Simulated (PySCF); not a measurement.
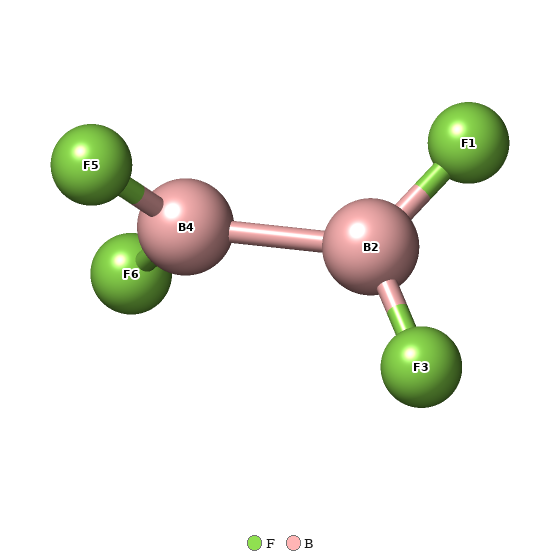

The molecule: B₂F₄, SMILES FB(F)B(F)F.

GIAO shifts, PBE0/pcSseg-1 (IEF-PCM chloroform) with PySCF 2.14.0, at a PBE0-D3(BJ)/def2-SVP geometry (no frequency check), against CFCl₃ for ¹⁹F and BF₃.OEt₂ for ¹¹B computed at the same level (¹⁹F: this reference is a hard case for the method, so all values can be off together by tens of ppm, and differences between signals are safer). fully decoupled, line heights follow the number of nuclei, widths are arbitrary (no quadrupolar broadening); values of one conformer, averaged over methyl-type rotors and exact or near symmetry; other conformers aren't averaged in.

Question: How many ¹⁹F lines appear, and where?

Answer: 1 signal.


| δ (ppm) | nuclei | atoms |
| --- | --- | --- |
| −38.3 | 4 | F1, F3, F5, F6 |

Question: Predict the ¹¹B spectrum.

Answer: 1 signal.


```
δ (ppm)  nuclei   atoms
   24.2       2  B2, B4
```

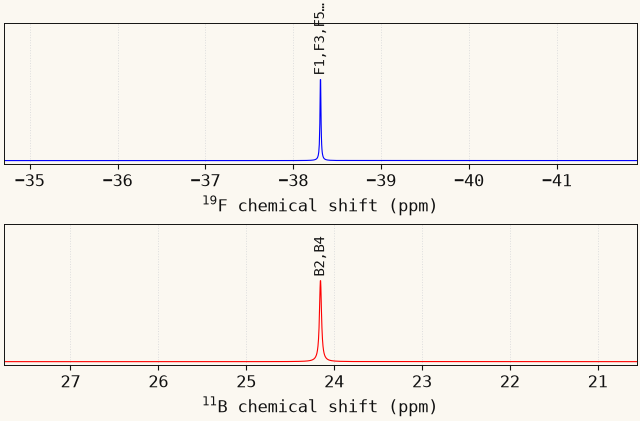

Timing: the PBE0/pcSseg-1 NMR shielding run behind this (6 atoms in its input) needed 8.1 s on one thread of Arm Neoverse N1, with a peak memory of 0.46 GiB. The host was shared with other jobs.
